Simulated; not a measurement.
```yaml
atoms:
  - { symbol: N, position_ang: [0.0000, 0.0000, -1.8437] }
  - { symbol: Si, position_ang: [0.0000, 0.0000, -0.2632] }
  - { symbol: Te, position_ang: [0.0000, 0.0000, 2.1069] }
```

Geometry: PBE0-D3(BJ)/def2-SVPD; core potentials replace the inner electrons of Te.

Level of theory: isolated molecule in a Gaussian basis; Kohn-Sham density functional theory, functional PBE0.

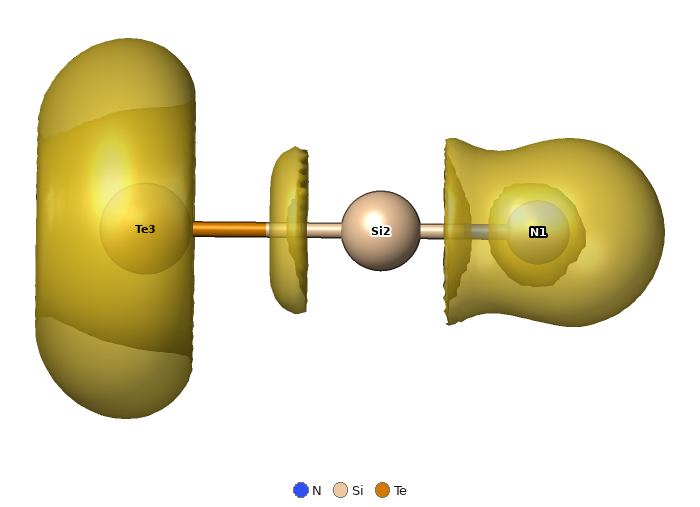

NSiTe (SMILES N#[Si][Te-]) (charge −1). Isosurface of the ELF at 0.75 (yellow), seen from one side. Core shells and regions of very low density are left out.

What do the ELF domains correspond to?

At this value the surface marks out one region between bonded Si–Te atoms (shared pairs), one ring or bowl of non-bonding electrons around Te and one region wrapped around N (its valence shell).

Values along some short contacts:
Si–N (1.58 Å): the ELF peaks at about 0.80 between the atoms; a polar covalent bond. Si–Te (2.37 Å): the ELF peaks at about 0.80 between the atoms (localised, covalent bonding).

The run behind this (3 atoms in its input) took 4.8 s of wall time on one thread of Intel Xeon Platinum 8259CL (Skylake/Cascade Lake). Command: `dft run input.yaml --threads 1 --pin off --max-ram 2610MiB --events-out events.jsonl --progress --plain --runs-dir runs`. The host was shared, and the program was a development build.
